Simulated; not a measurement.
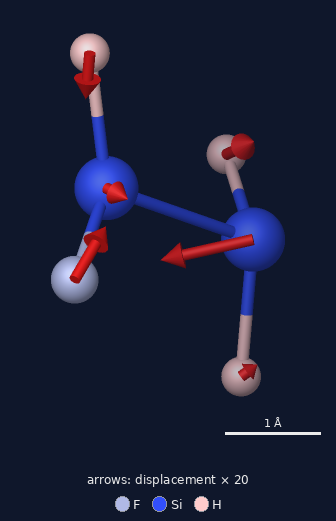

This is a relaxation of Si2H3F. The starting structure is drawn; red arrows show the displacements, magnified 20 times. The two geometries are superimposed by the best rigid fit.

A ball-and-stick model, seen from a free direction.

All numbers below come from RKS PBE0-D4/def2-TZVP. Set-up: force threshold 0.005 eV/Å; at most 200 steps.

What happened in the run?

Over 8 geometry steps the energy falls by 4.62 kJ/mol. The largest force component goes from 1.1 to 0.003 eV/Å. A Si atom moves most after the best rigid fit: 0.050 Å. Largest moves by element: Si 0.050 Å, F 0.038 Å, H 0.030 Å. Some distances before and after: F–Si 1.641 → 1.597 Å, Si–Si 2.216 → 2.184 Å, H–Si 1.513 → 1.490 Å. Bond angles that change, for instance: Si–Si–H 111.5° → 113.9°.

Run time: the PBE0-D4/def2-TZVP run behind this (6 atoms in its input) took 17 s (wall time) on 2 threads of Intel Xeon Platinum 8259CL. The host was shared, so the time is rough. The program was a development build.
